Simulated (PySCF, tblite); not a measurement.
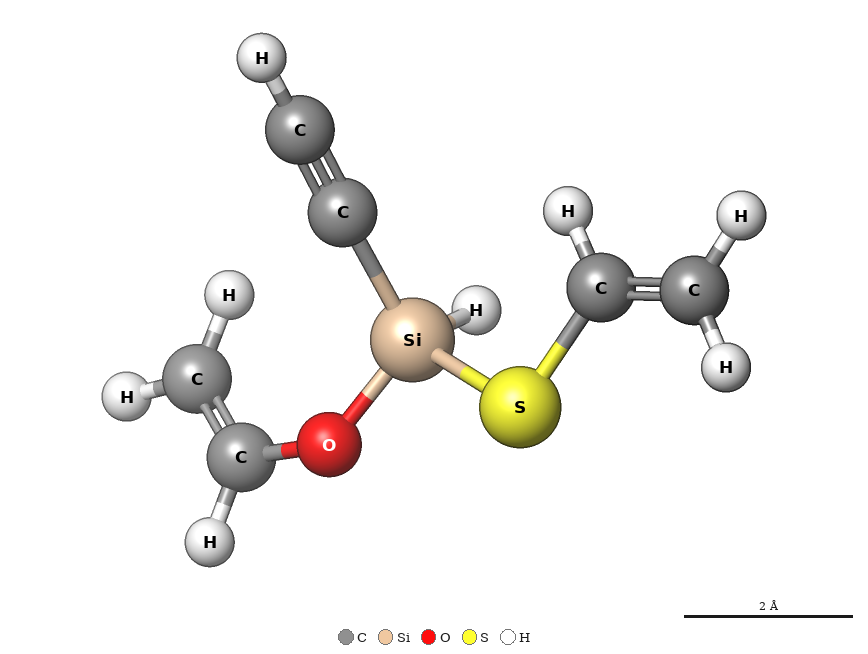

Ball-and-stick drawing of a structure.

The computed structure is the end point of a GFN2-xTB optimisation. A GFN2-xTB frequency run at this geometry shows a minimum.

Identify the structure.

It has 17 atoms: 6 carbon, 8 hydrogen, 1 oxygen, 1 sulfur and 1 silicon (C₆H₈OSSi). Its SMILES string is `C#C[Si@H](OC=C)SC=C`. It has no ring. Among its groups: alkene, alkyne, Si–H bond, Si–O bond. The point group is C1. Coordination: 2 C linear; 1 Si tetrahedral; 1 O bent; 4 C trigonal planar; 1 S bent.

More results for the same structure follow; atom numbers are the same in all pictures, views and colours differ.

**Charges**

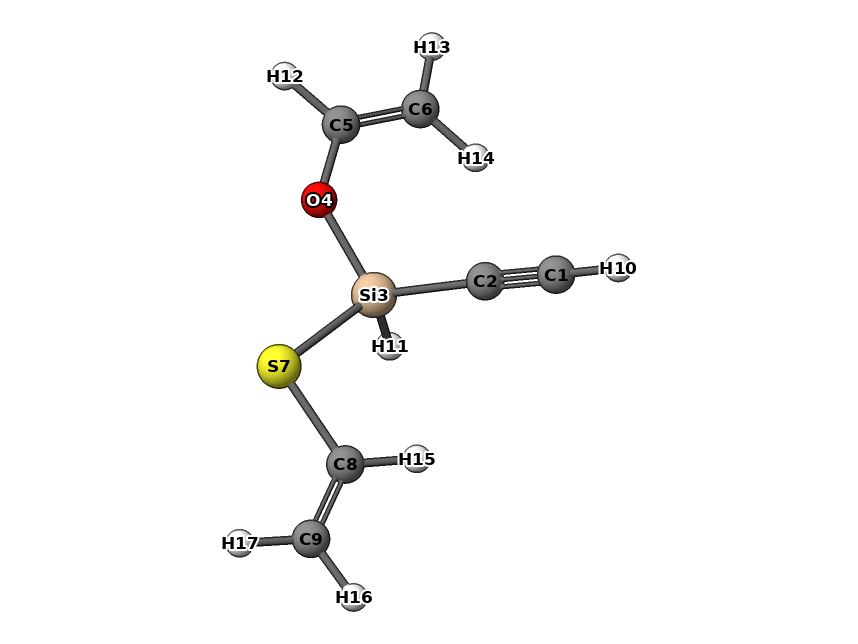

The questions are on IAO charges. A GFN2-xTB frequency run at this geometry shows a minimum. Properties computed with PBE0/pcSseg-1, gas phase (PySCF 2.14.0).

List the IAO charges.

```
atom  value (e)
  C1      −0.16
  C2      −0.36
 Si3       1.08
  O4      −0.58
  C5       0.07
  C6      −0.40
  S7      −0.10
  C8      −0.25
  C9      −0.33
 H10       0.21
 H11      −0.14
 H12       0.16
 H13       0.17
 H14       0.15
 H15       0.15
 H16       0.16
 H17       0.16
```

**Electronic properties**

A GFN2-xTB frequency run at this geometry shows a minimum. Method: PBE0/pcSseg-1, gas phase (PySCF 2.14.0).

Predict the main results.

- dipole moment: 2.19 D
- HOMO energy (Kohn–Sham orbital): −6.58 eV
- LUMO energy (Kohn–Sham orbital): −0.85 eV
- HOMO–LUMO gap: 5.73 eV

**NMR shielding**

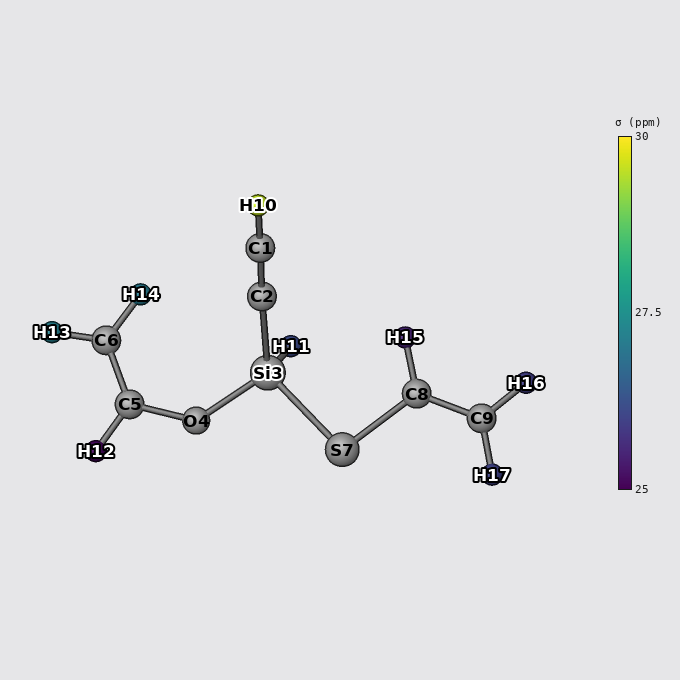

Atoms are coloured by their isotropic NMR shieldings (H only, the others grey). A GFN2-xTB frequency run at this geometry shows a minimum. Properties computed with GIAO PBE0/pcSseg-1 NMR shielding, non-relativistic, gas phase (PySCF 2.14.0).

Which H atom is the most shielded (lowest chemical shift)?

H10 (29.53 ppm).

Which H atom is the least shielded (highest chemical shift)?

H12 (25.12 ppm).

How wide is the range of H shifts?

4.41 ppm.

Give the isotropic NMR shieldings of the H atoms atom by atom.

| atom | σ (ppm) |
| --- | --- |
| H10 | 29.53 |
| H11 | 26.13 |
| H12 | 25.12 |
| H13 | 27.17 |
| H14 | 27.07 |
| H15 | 25.51 |
| H16 | 25.93 |
| H17 | 26.01 |

The geometry is semi-empirical. Around Si such bond lengths and angles can be off by a tenth of an ångström or more and by several degrees, and values that hang on the shape move with them.

Wall-clock, with 17 atoms in the input: PBE0/pcSseg-1 NMR shielding in PySCF, 44 s, on one thread of Arm Neoverse V1. Time covers all that its run computed. The hosts were shared, so the times are rough.
